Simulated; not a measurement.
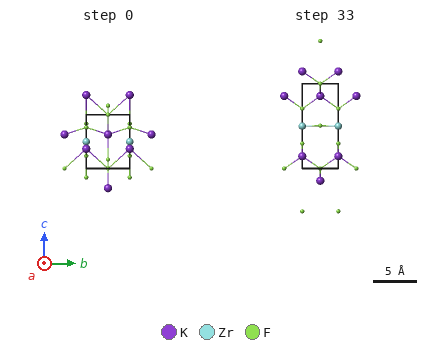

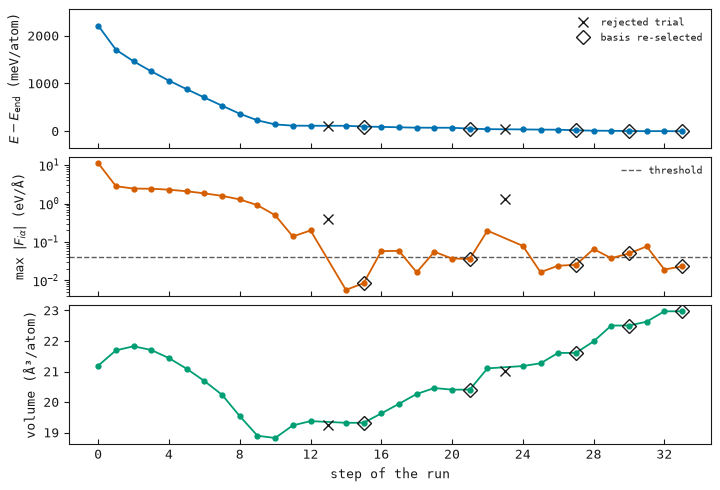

First and last geometry of a relaxation of solid K$_{2}$ZrF$_{5}$ (a generated structure, set up in P-4m2) (coarse preliminary run), with the history of the run. The picture is a ball-and-stick view of the cell of the calculation, seen along the a axis.

These are results of an electronic-structure code, DFT PBE, scalar-relativistic, plane waves, PAW, not measurements.

The input:
```yaml
crystal:
  lattice:
    - [5.1557304, 0.0, 0.0]
    - [0.0, 5.1557304, 0.0]
    - [0.0, 0.0, 6.37822298]
  atoms:
    - { symbol: K, position: [0.0, 0.5, 0.6340623] }
    - { symbol: K, position: [0.5, 0.0, 0.3659377] }
    - { symbol: Zr, position: [0.0, 0.0, 0.5] }
    - { symbol: F, position: [0.0, 0.5, 0.16663889] }
    - { symbol: F, position: [0.5, 0.0, 0.83336111] }
    - { symbol: F, position: [0.0, 0.0, 0.23626529] }
    - { symbol: F, position: [0.0, 0.0, 0.76373471] }
    - { symbol: F, position: [0.5, 0.5, 0.0] }
basis:
  ecutwfc: 420
kpoints:
  mp_grid: { grid: [4, 4, 4] }
hamiltonian:
  xc: pbe
scf:
  occupations: { method: gaussian, width: 0.1 }
  lower_state_search: "off"
output:
  forces: true
  stress: true
  eigenvalues: true
relax:
  adjacent_minimum: "off"
  f_tol: 0.04
  max_steps: 70
  cell: { stress_tol: 0.4 }
```

Launched with:
```bash
dft run input.yaml --threads 1 --pin off --max-ram 2560MiB --backend cpu --events-out ev --progress --plain --runs-dir out
```

Q: Did the run converge, and what did it change?

A: It converged. Over 26 accepted moves (33 points after the start) the energy falls by 2212 meV per atom. Largest force component: 11 eV/Å at the start, 0.023 eV/Å at the end. The pressure goes from 13.43 to 0.04 GPa. The line search rejected the trial steps at points 13, 23 of the run, counted from 0. At 5 points the geometry stayed and the basis and grid were re-selected for the new cell (energy shift of 18.5 meV per atom at most each time). The largest moves relative to the cell, 3.40 Å, are those of F4 and F5. F5 goes along −c. Largest moves by element: F 3.40 Å, K 2.22 Å. Zr stays in place. The volume changes by +8.4 %, with a = b 5.156 → 4.276 Å (−17.1 %), c 6.378 → 10.051 Å (+57.6 %). Among the contacts that change: K1–F4 3.397 → 6.531 Å, K1–Zr3 2.716 → 4.162 Å, Zr3–F4 3.342 → 2.139 Å, K1–F8 3.478 → 2.586 Å. New near contacts form, among them: Zr3–F4 (3.34 → 2.14 Å), Zr3–F5 (3.34 → 2.14 Å). Bond angles that change, for instance: K2–F6–Zr3 72.2° → 125.2°, F6–K2–F6 144.4° → 109.6°, K2–F6–K2 144.4° → 109.6°. The space group stays P-4m2 (No. 115). Cost: 9.4 min on 1 thread of Intel(R) Xeon(R) Processor @ 2.70GHz (shared host), peak memory 0.46 GiB.

| step | E − E(0), meV/atom | largest force component, eV/Å | pressure, GPa | volume, Å³/atom | note |
| --- | --- | --- | --- | --- | --- |
| 0 | 0.00 | 11.2259 | 13.43 | 21.193 |  |
| 1 | -504.52 | 2.8338 | 3.28 | 21.694 |  |
| 2 | -748.30 | 2.4534 | 0.69 | 21.828 |  |
| 3 | -957.91 | 2.4325 | -0.78 | 21.706 |  |
| 4 | -1152.24 | 2.2982 | -1.45 | 21.439 |  |
| 5 | -1332.18 | 2.0903 | -1.62 | 21.092 |  |
| 6 | -1505.72 | 1.8442 | -1.62 | 20.689 |  |
| 7 | -1677.55 | 1.5874 | -1.71 | 20.239 |  |
| 8 | -1845.89 | 1.2834 | -0.99 | 19.539 |  |
| 9 | -1984.99 | 0.9085 | 0.24 | 18.897 |  |
| 10 | -2069.88 | 0.4991 | 0.94 | 18.823 |  |
| 11 | -2095.84 | 0.1399 | 0.12 | 19.236 |  |
| 12 | -2097.90 | 0.1999 | -0.38 | 19.376 |  |
| 14 | -2098.48 | 0.0057 | 0.01 | 19.321 |  |
| 15 | -2114.66 | 0.0085 | 0.95 | 19.321 | same geometry, new basis |
| 16 | -2121.29 | 0.0580 | 0.55 | 19.627 |  |
| 17 | -2130.08 | 0.0590 | 0.34 | 19.942 |  |
| 18 | -2138.25 | 0.0163 | 0.21 | 20.265 |  |
| 20 | -2139.89 | 0.0371 | 0.03 | 20.407 |  |
| 21 | -2158.36 | 0.0365 | 1.22 | 20.407 | same geometry, new basis |
| 22 | -2169.23 | 0.1975 | 0.04 | 21.104 |  |
| 23 | -2164.76 | 1.2816 | 2.78 | 21.003 | rejected |
| 25 | -2178.63 | 0.0164 | 0.38 | 21.271 |  |
| 26 | -2180.53 | 0.0243 | -0.22 | 21.611 |  |
| 27 | -2193.51 | 0.0255 | 0.64 | 21.611 | same geometry, new basis |
| 28 | -2201.07 | 0.0656 | 0.44 | 21.988 |  |
| 29 | -2203.50 | 0.0380 | -0.06 | 22.507 |  |
| 31 | -2210.75 | 0.0767 | 0.70 | 22.633 |  |
| 32 | -2210.67 | 0.0193 | -0.03 | 22.973 |  |
| 33 | -2212.40 | 0.0233 | 0.04 | 22.973 | same geometry, new basis |

Limits of the set-up: an odd number of electrons was run without spin polarisation, which fails if the electron would localise.
